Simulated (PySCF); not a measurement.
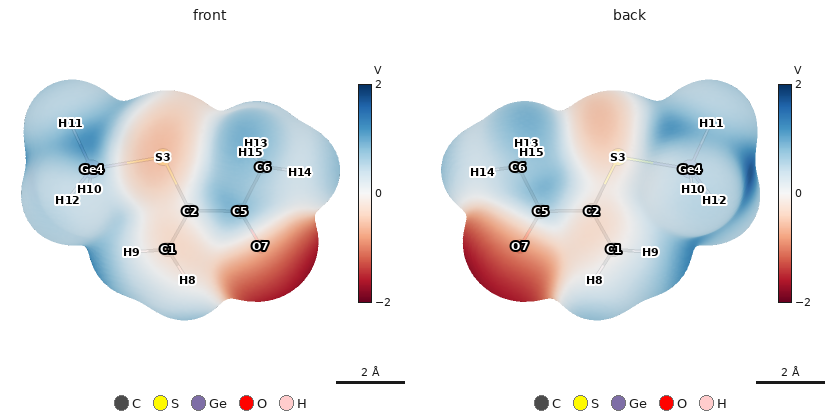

*C$_{4}$H$_{8}$GeOS (SMILES C=C([S][GeH3])C(C)=O). The electrostatic potential painted on the density surface at 0.002 e/bohr³, seen from the front and from behind; the colour scale runs from red (negative) to blue (positive).*

Geometry: GFN2-xTB.

Theory: wB97X-D/def2-SVPD, SCF density, gas phase in PySCF 2.14.0.

```xyz
15

C     0.1166    1.5823   -0.5368
C    -0.3122    0.3635   -0.2138
S     0.5628   -0.7784    0.8206
Ge    2.5560    0.1358    1.0753
C    -1.6343   -0.1035   -0.7411
C    -2.0719   -1.4802   -0.3382
O    -2.2933    0.6141   -1.4550
H    -0.5004    2.1950   -1.1742
H     1.0480    2.0032   -0.1904
H     3.1869    0.4231   -0.2557
H     3.3478   -0.8934    1.8138
H     2.5008    1.4041    1.8795
H    -1.3480   -2.2128   -0.6895
H    -3.0493   -1.6925   -0.7629
H    -2.1140   -1.5523    0.7466
```

Which sites attract a positive test charge, and which a negative one?

Answer. A positive charge is drawn to the negative regions and a negative charge to the positive ones. The most negative region (about −1.7 V) lies over O7, the most positive (about +1.7 V) over Ge4. O7 is a likely acceptor of a hydrogen bond.

Run time: the TDDFT wB97X-D/def2-SVPD run behind this (15 atoms in its input) took 96 s of wall time on one thread of Arm Neoverse V1, with a peak memory of 0.98 GiB. The host was shared with other jobs, which can slow a run.
